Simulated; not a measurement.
**Molecular dynamics of AlNH4F2 (part 1 of 5)**

- system: AlNH4F2
- method: RKS B3LYP-D4/def2-SVP

It belongs to a series of runs on one base structure; here: dynamics from the highest image of the converged band. Figures and captions count atoms from 1; the log counts them from 0 in places.

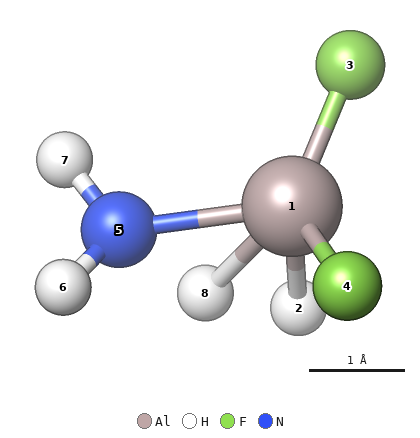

Figure 1. The structure as given in the input (ball-and-stick view, seen at a tilt; atoms are numbered from 1 in the order of the input). Sticks mark near contacts. Bond lengths as drawn: Al–F 1.66 Å, Al–H 1.80 Å, Al–N 1.87 Å and H–N 1.02 Å.

Input
```yaml
crystal:
  periodic: [false, false, false]
  atoms:
    - { symbol: Al, position_ang: [0.064011, -0.358574, -0.003978] }
    - { symbol: H, position_ang: [-0.210168, 0.057232, 1.721722] }
    - { symbol: F, position_ang: [1.540543, 0.244434, -0.469194] }
    - { symbol: F, position_ang: [-1.314603, -0.009206, -0.863862] }
    - { symbol: "N", position_ang: [0.103408, -2.052008, 0.795695] }
    - { symbol: H, position_ang: [-0.67137, -2.710143, 0.703042] }
    - { symbol: H, position_ang: [0.973919, -2.568813, 0.926958] }
    - { symbol: H, position_ang: [-0.117738, -0.949023, 1.682317] }
basis:
  gaussian: { orbitals: def2-SVP }
hamiltonian:
  xc: b3lyp
  dispersion: d4
md:
  timestep: 0.5
  n_steps: 200
  ensemble: nve
  temperature: 300.0
  initial_velocities: maxwell_boltzmann
  seed: 4205
```

Machine: 1 thread of AMD EPYC (Zen 3), 32 GiB of memory available, shared host.

Run as:
```bash
dft run input.yaml --threads 1 --pin off --max-ram 2048MiB --backend cpu --events-out ev --progress --plain --runs-dir out
```

The program's output
```
Engine: dft, x86_64-unknown-linux-gnu
Functional definition: B3LYP
  parameter a0 = 0.2
  parameter ax = 0.72
  parameter ac = 0.81
  exchange = (1 - a0 - ax)*slater_x + ax*b88_x + a0*exact_x
  correlation = (1 - ac)*vwn_rpa_c + ac*lyp_c
818 factors; integrals over basis functions are off by at most 3.2e-4 eV
mean field evaluation 1: about -13573.9164 eV, gradient 7.0e1 eV
mean field evaluation 2: about -13558.3449 eV, gradient 1.1e2 eV
mean field evaluation 4: about -13582.6294 eV, gradient 2.9e0 eV
mean field evaluation 8: about -13582.6625 eV, gradient 1.7e-2 eV
mean field -13582.66250628 eV, -499.1536404466 hartree, gradient 2.7e-5 eV, S^2 0.000000; 0 other end points of the search recorded, 0 dependent functions left out
the calculation of the forces begins
reference -13582.66274847 eV, -499.1536493469 hartree; 21, 21 occupied and 59, 59 virtual orbitals, 818 factors
md step     0: t =     0.00 fs  T =   300.0 K  F+E_penalty+E_count = -13582.84250620 eV  E_kin = 0.232668 eV  conserved = -13582.60983820 eV  (23 SCF iters)
these checks for a lower state are left out or cut short: starts, cluster_reference, orbital_swaps, neighbouring_geometries, increment
818 factors; integrals over basis functions are off by at most 3.1e-4 eV
mean field evaluation 16: about -13582.6415 eV, gradient 1.3e-3 eV
mean field -13582.65804495 eV, -499.1534764957 hartree, gradient 5.4e-6 eV, S^2 0.000000; 0 other end points of the search recorded, 0 dependent functions left out
the calculation of the forces begins
reference -13582.65828690 eV, -499.1534853871 hartree; 21, 21 occupied and 59, 59 virtual orbitals, 818 factors
md step     1: t =     0.50 fs  T =   294.4 K  F+E_penalty+E_count = -13582.83809927 eV  E_kin = 0.228310 eV  conserved = -13582.60978972 eV  (28 SCF iters, 3 dispersion substeps)
[... from here on the SCF iterations and repeated set-up lines of each step are left out, up to the last step ...]
md step     2: t =     1.00 fs  T =   278.8 K  F+E_penalty+E_count = -13582.82591205 eV  E_kin = 0.216248 eV  conserved = -13582.60966405 eV  (28 SCF iters, 3 dispersion substeps)
md step     3: t =     1.50 fs  T =   255.8 K  F+E_penalty+E_count = -13582.80790077 eV  E_kin = 0.198400 eV  conserved = -13582.60950098 eV  (28 SCF iters, 3 dispersion substeps)
md step     4: t =     2.00 fs  T =   228.6 K  F+E_penalty+E_count = -13582.78660917 eV  E_kin = 0.177258 eV  conserved = -13582.60935089 eV  (28 SCF iters, 3 dispersion substeps)
md step     5: t =     2.50 fs  T =   200.0 K  F+E_penalty+E_count = -13582.76439503 eV  E_kin = 0.155144 eV  conserved = -13582.60925057 eV  (28 SCF iters, 3 dispersion substeps)
md step     6: t =     3.00 fs  T =   172.3 K  F+E_penalty+E_count = -13582.74286430 eV  E_kin = 0.133659 eV  conserved = -13582.60920580 eV  (22 SCF iters, 3 dispersion substeps)
md step     7: t =     3.50 fs  T =   146.5 K  F+E_penalty+E_count = -13582.72277436 eV  E_kin = 0.113582 eV  conserved = -13582.60919217 eV  (22 SCF iters, 3 dispersion substeps)
md step     8: t =     4.00 fs  T =   122.8 K  F+E_penalty+E_count = -13582.70439279 eV  E_kin = 0.095219 eV  conserved = -13582.60917372 eV  (22 SCF iters, 3 dispersion substeps)
md step     9: t =     4.50 fs  T =   101.8 K  F+E_penalty+E_count = -13582.68804010 eV  E_kin = 0.078914 eV  conserved = -13582.60912562 eV  (23 SCF iters, 3 dispersion substeps)
md step    10: t =     5.00 fs  T =    84.4 K  F+E_penalty+E_count = -13582.67448017 eV  E_kin = 0.065435 eV  conserved = -13582.60904530 eV  (23 SCF iters, 3 dispersion substeps)
md step    11: t =     5.50 fs  T =    72.2 K  F+E_penalty+E_count = -13582.66496671 eV  E_kin = 0.056015 eV  conserved = -13582.60895190 eV  (22 SCF iters, 3 dispersion substeps)
md step    12: t =     6.00 fs  T =    67.1 K  F+E_penalty+E_count = -13582.66095430 eV  E_kin = 0.052079 eV  conserved = -13582.60887558 eV  (23 SCF iters, 3 dispersion substeps)
md step    13: t =     6.50 fs  T =    70.6 K  F+E_penalty+E_count = -13582.66363191 eV  E_kin = 0.054787 eV  conserved = -13582.60884497 eV  (23 SCF iters, 3 dispersion substeps)
md step    14: t =     7.00 fs  T =    83.3 K  F+E_penalty+E_count = -13582.67347428 eV  E_kin = 0.064597 eV  conserved = -13582.60887712 eV  (23 SCF iters, 3 dispersion substeps)
md step    15: t =     7.50 fs  T =   104.4 K  F+E_penalty+E_count = -13582.68996863 eV  E_kin = 0.080996 eV  conserved = -13582.60897266 eV  (23 SCF iters, 3 dispersion substeps)
md step    16: t =     8.00 fs  T =   132.1 K  F+E_penalty+E_count = -13582.71160483 eV  E_kin = 0.102490 eV  conserved = -13582.60911478 eV  (28 SCF iters, 3 dispersion substeps)
md step    17: t =     8.50 fs  T =   163.6 K  F+E_penalty+E_count = -13582.73614717 eV  E_kin = 0.126876 eV  conserved = -13582.60927165 eV  (27 SCF iters, 3 dispersion substeps)
md step    18: t =     9.00 fs  T =   195.6 K  F+E_penalty+E_count = -13582.76113876 eV  E_kin = 0.151734 eV  conserved = -13582.60940442 eV  (24 SCF iters, 3 dispersion substeps)
md step    19: t =     9.50 fs  T =   225.7 K  F+E_penalty+E_count = -13582.78451368 eV  E_kin = 0.175035 eV  conserved = -13582.60947859 eV  (27 SCF iters, 3 dispersion substeps)
md step    20: t =    10.00 fs  T =   252.3 K  F+E_penalty+E_count = -13582.80513174 eV  E_kin = 0.195654 eV  conserved = -13582.60947768 eV  (27 SCF iters, 3 dispersion substeps)
md step    21: t =    10.50 fs  T =   275.4 K  F+E_penalty+E_count = -13582.82303127 eV  E_kin = 0.213619 eV  conserved = -13582.60941184 eV  (27 SCF iters, 3 dispersion substeps)
md step    22: t =    11.00 fs  T =   296.5 K  F+E_penalty+E_count = -13582.83927383 eV  E_kin = 0.229959 eV  conserved = -13582.60931492 eV  (27 SCF iters, 3 dispersion substeps)
md step    23: t =    11.50 fs  T =   317.4 K  F+E_penalty+E_count = -13582.85543077 eV  E_kin = 0.246201 eV  conserved = -13582.60922931 eV  (28 SCF iters, 3 dispersion substeps)
md step    24: t =    12.00 fs  T =   340.1 K  F+E_penalty+E_count = -13582.87295079 eV  E_kin = 0.263765 eV  conserved = -13582.60918544 eV  (28 SCF iters, 3 dispersion substeps)
md step    25: t =    12.50 fs  T =   365.6 K  F+E_penalty+E_count = -13582.89271422 eV  E_kin = 0.283523 eV  conserved = -13582.60919087 eV  (27 SCF iters, 3 dispersion substeps)
md step    26: t =    13.00 fs  T =   394.2 K  F+E_penalty+E_count = -13582.91493711 eV  E_kin = 0.305700 eV  conserved = -13582.60923681 eV  (27 SCF iters, 3 dispersion substeps)
md step    27: t =    13.50 fs  T =   425.5 K  F+E_penalty+E_count = -13582.93933130 eV  E_kin = 0.330015 eV  conserved = -13582.60931588 eV  (27 SCF iters, 3 dispersion substeps)
md step    28: t =    14.00 fs  T =   458.8 K  F+E_penalty+E_count = -13582.96526251 eV  E_kin = 0.355830 eV  conserved = -13582.60943299 eV  (27 SCF iters, 3 dispersion substeps)
md step    29: t =    14.50 fs  T =   492.7 K  F+E_penalty+E_count = -13582.99174158 eV  E_kin = 0.382147 eV  conserved = -13582.60959429 eV  (27 SCF iters, 3 dispersion substeps)
md step    30: t =    15.00 fs  T =   525.6 K  F+E_penalty+E_count = -13583.01739805 eV  E_kin = 0.407625 eV  conserved = -13582.60977322 eV  (27 SCF iters, 3 dispersion substeps)
md step    31: t =    15.50 fs  T =   555.8 K  F+E_penalty+E_count = -13583.04090385 eV  E_kin = 0.431028 eV  conserved = -13582.60987623 eV  (27 SCF iters, 3 dispersion substeps)
md step    32: t =    16.00 fs  T =   583.5 K  F+E_penalty+E_count = -13583.06227576 eV  E_kin = 0.452514 eV  conserved = -13582.60976196 eV  (27 SCF iters, 3 dispersion substeps)
md step    33: t =    16.50 fs  T =   612.9 K  F+E_penalty+E_count = -13583.08469600 eV  E_kin = 0.475334 eV  conserved = -13582.60936191 eV  (27 SCF iters, 3 dispersion substeps)
md step    34: t =    17.00 fs  T =   652.8 K  F+E_penalty+E_count = -13583.11510841 eV  E_kin = 0.506259 eV  conserved = -13582.60884977 eV  (27 SCF iters, 3 dispersion substeps)
md step    35: t =    17.50 fs  T =   712.7 K  F+E_penalty+E_count = -13583.16137134 eV  E_kin = 0.552728 eV  conserved = -13582.60864313 eV  (27 SCF iters, 3 dispersion substeps)
md step    36: t =    18.00 fs  T =   795.8 K  F+E_penalty+E_count = -13583.22626592 eV  E_kin = 0.617187 eV  conserved = -13582.60907851 eV  (24 SCF iters, 3 dispersion substeps)
md step    37: t =    18.50 fs  T =   893.5 K  F+E_penalty+E_count = -13583.30298803 eV  E_kin = 0.692952 eV  conserved = -13582.61003617 eV  (27 SCF iters, 3 dispersion substeps)
md step    38: t =    19.00 fs  T =   987.8 K  F+E_penalty+E_count = -13583.37711717 eV  E_kin = 0.766119 eV  conserved = -13582.61099773 eV  (27 SCF iters, 3 dispersion substeps)
md step    39: t =    19.50 fs  T =  1060.8 K  F+E_penalty+E_count = -13583.43416692 eV  E_kin = 0.822681 eV  conserved = -13582.61148544 eV  (27 SCF iters, 3 dispersion substeps)
md step    40: t =    20.00 fs  T =  1102.8 K  F+E_penalty+E_count = -13583.46663394 eV  E_kin = 0.855258 eV  conserved = -13582.61137590 eV  (27 SCF iters, 3 dispersion substeps)
md step    41: t =    20.50 fs  T =  1115.5 K  F+E_penalty+E_count = -13583.47602065 eV  E_kin = 0.865166 eV  conserved = -13582.61085463 eV  (27 SCF iters, 3 dispersion substeps)
md step    42: t =    21.00 fs  T =  1108.9 K  F+E_penalty+E_count = -13583.47025639 eV  E_kin = 0.860055 eV  conserved = -13582.61020102 eV  (27 SCF iters, 3 dispersion substeps)
md step    43: t =    21.50 fs  T =  1095.9 K  F+E_penalty+E_count = -13583.45953796 eV  E_kin = 0.849911 eV  conserved = -13582.60962668 eV  (27 SCF iters, 3 dispersion substeps)
md step    44: t =    22.00 fs  T =  1088.0 K  F+E_penalty+E_count = -13583.45300771 eV  E_kin = 0.843771 eV  conserved = -13582.60923631 eV  (27 SCF iters, 3 dispersion substeps)
md step    45: t =    22.50 fs  T =  1093.3 K  F+E_penalty+E_count = -13583.45700659 eV  E_kin = 0.847950 eV  conserved = -13582.60905631 eV  (27 SCF iters, 3 dispersion substeps)
md step    46: t =    23.00 fs  T =  1115.9 K  F+E_penalty+E_count = -13583.47453642 eV  E_kin = 0.865454 eV  conserved = -13582.60908242 eV  (27 SCF iters, 3 dispersion substeps)
md step    47: t =    23.50 fs  T =  1155.2 K  F+E_penalty+E_count = -13583.50525598 eV  E_kin = 0.895946 eV  conserved = -13582.60930959 eV  (28 SCF iters, 3 dispersion substeps)
md step    48: t =    24.00 fs  T =  1206.7 K  F+E_penalty+E_count = -13583.54557526 eV  E_kin = 0.935845 eV  conserved = -13582.60972991 eV  (26 SCF iters, 3 dispersion substeps)
md step    49: t =    24.50 fs  T =  1261.8 K  F+E_penalty+E_count = -13583.58887300 eV  E_kin = 0.978572 eV  conserved = -13582.61030149 eV  (28 SCF iters, 3 dispersion substeps)
md step    50: t =    25.00 fs  T =  1309.3 K  F+E_penalty+E_count = -13583.62630696 eV  E_kin = 1.015408 eV  conserved = -13582.61089900 eV  (27 SCF iters, 3 dispersion substeps)
md step    51: t =    25.50 fs  T =  1337.9 K  F+E_penalty+E_count = -13583.64892369 eV  E_kin = 1.037643 eV  conserved = -13582.61128058 eV  (28 SCF iters, 3 dispersion substeps)
md step    52: t =    26.00 fs  T =  1341.3 K  F+E_penalty+E_count = -13583.65143635 eV  E_kin = 1.040292 eV  conserved = -13582.61114452 eV  (27 SCF iters, 3 dispersion substeps)
md step    53: t =    26.50 fs  T =  1323.2 K  F+E_penalty+E_count = -13583.63660937 eV  E_kin = 1.026256 eV  conserved = -13582.61035306 eV  (27 SCF iters, 3 dispersion substeps)
md step    54: t =    27.00 fs  T =  1299.2 K  F+E_penalty+E_count = -13583.61685834 eV  E_kin = 1.007632 eV  conserved = -13582.60922626 eV  (24 SCF iters, 3 dispersion substeps)
md step    55: t =    27.50 fs  T =  1290.1 K  F+E_penalty+E_count = -13583.60908529 eV  E_kin = 1.000572 eV  conserved = -13582.60851374 eV  (27 SCF iters, 3 dispersion substeps)
md step    56: t =    28.00 fs  T =  1308.6 K  F+E_penalty+E_count = -13583.62369735 eV  E_kin = 1.014913 eV  conserved = -13582.60878436 eV  (27 SCF iters, 3 dispersion substeps)
md step    57: t =    28.50 fs  T =  1349.7 K  F+E_penalty+E_count = -13583.65655736 eV  E_kin = 1.046740 eV  conserved = -13582.60981709 eV  (27 SCF iters, 3 dispersion substeps)
md step    58: t =    29.00 fs  T =  1394.3 K  F+E_penalty+E_count = -13583.69214750 eV  E_kin = 1.081327 eV  conserved = -13582.61082019 eV  (27 SCF iters, 3 dispersion substeps)
md step    59: t =    29.50 fs  T =  1423.2 K  F+E_penalty+E_count = -13583.71496916 eV  E_kin = 1.103780 eV  conserved = -13582.61118894 eV  (27 SCF iters, 3 dispersion substeps)
md step    60: t =    30.00 fs  T =  1428.4 K  F+E_penalty+E_count = -13583.71866986 eV  E_kin = 1.107786 eV  conserved = -13582.61088405 eV  (27 SCF iters, 3 dispersion substeps)
md step    61: t =    30.50 fs  T =  1414.3 K  F+E_penalty+E_count = -13583.70713725 eV  E_kin = 1.096902 eV  conserved = -13582.61023564 eV  (28 SCF iters, 3 dispersion substeps)
md step    62: t =    31.00 fs  T =  1392.9 K  F+E_penalty+E_count = -13583.68988263 eV  E_kin = 1.080279 eV  conserved = -13582.60960316 eV  (26 SCF iters, 3 dispersion substeps)
md step    63: t =    31.50 fs  T =  1376.3 K  F+E_penalty+E_count = -13583.67661598 eV  E_kin = 1.067425 eV  conserved = -13582.60919050 eV  (27 SCF iters, 3 dispersion substeps)
md step    64: t =    32.00 fs  T =  1373.1 K  F+E_penalty+E_count = -13583.67393594 eV  E_kin = 1.064897 eV  conserved = -13582.60903905 eV  (27 SCF iters, 3 dispersion substeps)
md step    65: t =    32.50 fs  T =  1386.5 K  F+E_penalty+E_count = -13583.68444537 eV  E_kin = 1.075338 eV  conserved = -13582.60910724 eV  (27 SCF iters, 3 dispersion substeps)
md step    66: t =    33.00 fs  T =  1415.6 K  F+E_penalty+E_count = -13583.70722521 eV  E_kin = 1.097878 eV  conserved = -13582.60934771 eV  (27 SCF iters, 3 dispersion substeps)
md step    67: t =    33.50 fs  T =  1455.4 K  F+E_penalty+E_count = -13583.73852282 eV  E_kin = 1.128783 eV  conserved = -13582.60973974 eV  (27 SCF iters, 3 dispersion substeps)
md step    68: t =    34.00 fs  T =  1498.1 K  F+E_penalty+E_count = -13583.77216519 eV  E_kin = 1.161899 eV  conserved = -13582.61026576 eV  (27 SCF iters, 3 dispersion substeps)
md step    69: t =    34.50 fs  T =  1533.3 K  F+E_penalty+E_count = -13583.80004039 eV  E_kin = 1.189194 eV  conserved = -13582.61084668 eV  (27 SCF iters, 3 dispersion substeps)
md step    70: t =    35.00 fs  T =  1550.2 K  F+E_penalty+E_count = -13583.81355564 eV  E_kin = 1.202273 eV  conserved = -13582.61128233 eV  (27 SCF iters, 3 dispersion substeps)
md step    71: t =    35.50 fs  T =  1541.6 K  F+E_penalty+E_count = -13583.80684118 eV  E_kin = 1.195565 eV  conserved = -13582.61127595 eV  (27 SCF iters, 3 dispersion substeps)
md step    72: t =    36.00 fs  T =  1509.2 K  F+E_penalty+E_count = -13583.78110785 eV  E_kin = 1.170473 eV  conserved = -13582.61063463 eV  (25 SCF iters, 3 dispersion substeps)
md step    73: t =    36.50 fs  T =  1466.6 K  F+E_penalty+E_count = -13583.74702034 eV  E_kin = 1.137427 eV  conserved = -13582.60959291 eV  (27 SCF iters, 3 dispersion substeps)
md step    74: t =    37.00 fs  T =  1433.5 K  F+E_penalty+E_count = -13583.72063393 eV  E_kin = 1.111767 eV  conserved = -13582.60886720 eV  (28 SCF iters, 3 dispersion substeps)
md step    75: t =    37.50 fs  T =  1423.0 K  F+E_penalty+E_count = -13583.71273683 eV  E_kin = 1.103655 eV  conserved = -13582.60908149 eV  (26 SCF iters, 3 dispersion substeps)
md step    76: t =    38.00 fs  T =  1431.1 K  F+E_penalty+E_count = -13583.71998976 eV  E_kin = 1.109921 eV  conserved = -13582.61006902 eV  (28 SCF iters, 3 dispersion substeps)
md step    77: t =    38.50 fs  T =  1439.5 K  F+E_penalty+E_count = -13583.72741978 eV  E_kin = 1.116416 eV  conserved = -13582.61100365 eV  (29 SCF iters, 3 dispersion substeps)
md step    78: t =    39.00 fs  T =  1430.1 K  F+E_penalty+E_count = -13583.72038324 eV  E_kin = 1.109161 eV  conserved = -13582.61122271 eV  (28 SCF iters, 3 dispersion substeps)
md step    79: t =    39.50 fs  T =  1397.5 K  F+E_penalty+E_count = -13583.69457975 eV  E_kin = 1.083876 eV  conserved = -13582.61070355 eV  (28 SCF iters, 3 dispersion substeps)
md step    80: t =    40.00 fs  T =  1350.1 K  F+E_penalty+E_count = -13583.65692193 eV  E_kin = 1.047050 eV  conserved = -13582.60987211 eV  (28 SCF iters, 3 dispersion substeps)
md step    81: t =    40.50 fs  T =  1302.7 K  F+E_penalty+E_count = -13583.61952390 eV  E_kin = 1.010343 eV  conserved = -13582.60918108 eV  (28 SCF iters, 3 dispersion substeps)
md step    82: t =    41.00 fs  T =  1268.8 K  F+E_penalty+E_count = -13583.59286360 eV  E_kin = 0.984005 eV  conserved = -13582.60885876 eV  (28 SCF iters, 3 dispersion substeps)
md step    83: t =    41.50 fs  T =  1254.8 K  F+E_penalty+E_count = -13583.58205396 eV  E_kin = 0.973157 eV  conserved = -13582.60889725 eV  (28 SCF iters, 3 dispersion substeps)
md step    84: t =    42.00 fs  T =  1260.4 K  F+E_penalty+E_count = -13583.58665627 eV  E_kin = 0.977483 eV  conserved = -13582.60917309 eV  (27 SCF iters, 3 dispersion substeps)
md step    85: t =    42.50 fs  T =  1280.1 K  F+E_penalty+E_count = -13583.60238369 eV  E_kin = 0.992813 eV  conserved = -13582.60957022 eV  (28 SCF iters, 3 dispersion substeps)
md step    86: t =    43.00 fs  T =  1306.0 K  F+E_penalty+E_count = -13583.62288298 eV  E_kin = 1.012855 eV  conserved = -13582.61002844 eV  (28 SCF iters, 3 dispersion substeps)
md step    87: t =    43.50 fs  T =  1328.5 K  F+E_penalty+E_count = -13583.64083180 eV  E_kin = 1.030325 eV  conserved = -13582.61050643 eV  (27 SCF iters, 3 dispersion substeps)
md step    88: t =    44.00 fs  T =  1338.3 K  F+E_penalty+E_count = -13583.64881655 eV  E_kin = 1.037908 eV  conserved = -13582.61090813 eV  (27 SCF iters, 3 dispersion substeps)
md step    89: t =    44.50 fs  T =  1328.1 K  F+E_penalty+E_count = -13583.64103714 eV  E_kin = 1.030002 eV  conserved = -13582.61103464 eV  (28 SCF iters, 3 dispersion substeps)
md step    90: t =    45.00 fs  T =  1296.8 K  F+E_penalty+E_count = -13583.61638318 eV  E_kin = 1.005724 eV  conserved = -13582.61065938 eV  (28 SCF iters, 3 dispersion substeps)
md step    91: t =    45.50 fs  T =  1253.0 K  F+E_penalty+E_count = -13583.58155181 eV  E_kin = 0.971777 eV  conserved = -13582.60977512 eV  (24 SCF iters, 3 dispersion substeps)
md step    92: t =    46.00 fs  T =  1214.3 K  F+E_penalty+E_count = -13583.55059461 eV  E_kin = 0.941768 eV  conserved = -13582.60882708 eV  (28 SCF iters, 3 dispersion substeps)
md step    93: t =    46.50 fs  T =  1198.4 K  F+E_penalty+E_count = -13583.53792727 eV  E_kin = 0.929405 eV  conserved = -13582.60852205 eV  (28 SCF iters, 3 dispersion substeps)
md step    94: t =    47.00 fs  T =  1210.6 K  F+E_penalty+E_count = -13583.54803862 eV  E_kin = 0.938879 eV  conserved = -13582.60915945 eV  (28 SCF iters, 3 dispersion substeps)
md step    95: t =    47.50 fs  T =  1239.2 K  F+E_penalty+E_count = -13583.57135172 eV  E_kin = 0.961109 eV  conserved = -13582.61024280 eV  (29 SCF iters, 3 dispersion substeps)
md step    96: t =    48.00 fs  T =  1264.2 K  F+E_penalty+E_count = -13583.59145121 eV  E_kin = 0.980501 eV  conserved = -13582.61095012 eV  (28 SCF iters, 3 dispersion substeps)
md step    97: t =    48.50 fs  T =  1271.7 K  F+E_penalty+E_count = -13583.59712388 eV  E_kin = 0.986248 eV  conserved = -13582.61087585 eV  (29 SCF iters, 3 dispersion substeps)
md step    98: t =    49.00 fs  T =  1261.6 K  F+E_penalty+E_count = -13583.58866488 eV  E_kin = 0.978430 eV  conserved = -13582.61023477 eV  (28 SCF iters, 3 dispersion substeps)
md step    99: t =    49.50 fs  T =  1245.0 K  F+E_penalty+E_count = -13583.57510352 eV  E_kin = 0.965570 eV  conserved = -13582.60953334 eV  (29 SCF iters, 3 dispersion substeps)
md step   100: t =    50.00 fs  T =  1234.8 K  F+E_penalty+E_count = -13583.56681321 eV  E_kin = 0.957655 eV  conserved = -13582.60915822 eV  (28 SCF iters, 3 dispersion substeps)
md step   101: t =    50.50 fs  T =  1238.3 K  F+E_penalty+E_count = -13583.56958337 eV  E_kin = 0.960395 eV  conserved = -13582.60918882 eV  (28 SCF iters, 3 dispersion substeps)
md step   102: t =    51.00 fs  T =  1255.4 K  F+E_penalty+E_count = -13583.58313139 eV  E_kin = 0.973659 eV  conserved = -13582.60947282 eV  (28 SCF iters, 3 dispersion substeps)
```

Timing: the B3LYP-D4/def2-SVP dynamics run behind this (8 atoms in its input) needed 8.1 min (wall time) on one thread of AMD EPYC 7R43 (Zen 3). The machine was shared, so the time is rough. The program was a development build.
